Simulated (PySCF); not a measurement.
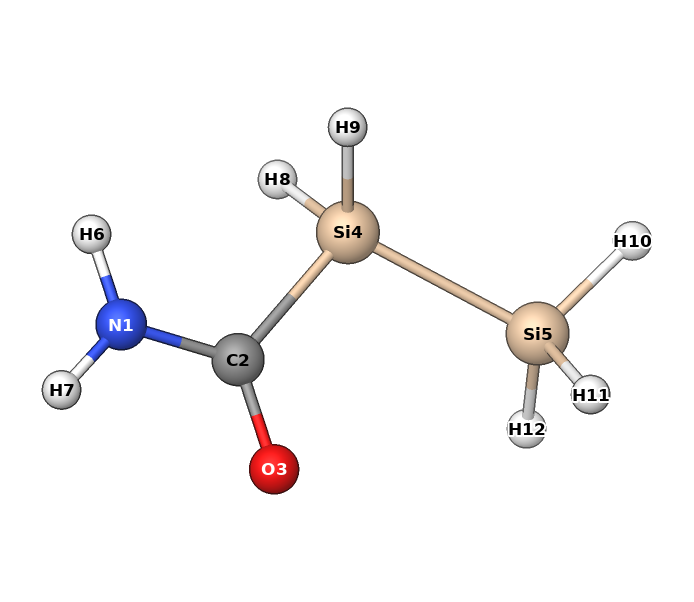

The geometry was computed by an optimisation with GFN2-xTB. No frequency run is at hand to confirm it as a minimum. Properties computed with B3LYP/pcJ-1 indirect spin-spin coupling, non-relativistic, gas phase (PySCF 2.14.0). Isotopes: 13C, 1H, 15N, 17O, 29Si.

Give the spin–spin coupling constants of these pairs, with the number of bonds between them: N1/H6, C2/Si4, Si4/Si5, Si4/H9, Si5/H10, N1/Si4, Si4/H12, Si4/H10, Si4/H11, Si5/H9, N1/Si5, N1/H8, Si4/H7.

```json
{"pair": "N1, H6", "bonds apart": "1", "J (Hz)": "−94.6"}
{"pair": "C2, Si4", "bonds apart": "1", "J (Hz)": "−71.1"}
{"pair": "Si4, Si5", "bonds apart": "1", "J (Hz)": "102.3"}
{"pair": "Si4, H9", "bonds apart": "1", "J (Hz)": "−189.9"}
{"pair": "Si5, H10", "bonds apart": "1", "J (Hz)": "−188.3"}
{"pair": "N1, Si4", "bonds apart": "2", "J (Hz)": "17.8"}
{"pair": "Si4, H12", "bonds apart": "2", "J (Hz)": "−7.6"}
{"pair": "Si4, H10", "bonds apart": "2", "J (Hz)": "−13.0"}
{"pair": "Si4, H11", "bonds apart": "2", "J (Hz)": "−7.7"}
{"pair": "Si5, H9", "bonds apart": "2", "J (Hz)": "−11.2"}
{"pair": "N1, Si5", "bonds apart": "3", "J (Hz)": "1.2"}
{"pair": "N1, H8", "bonds apart": "3", "J (Hz)": "0.7"}
{"pair": "Si4, H7", "bonds apart": "3", "J (Hz)": "−10.8"}
```

The geometry is semi-empirical. Around Si such bond lengths and angles can be off by a tenth of an ångström or more and by several degrees, and values that hang on the shape move with them.

The B3LYP/pcJ-1 indirect spin-spin coupling run behind this (12 atoms in its input) took 48 s on one thread (processor not recorded).
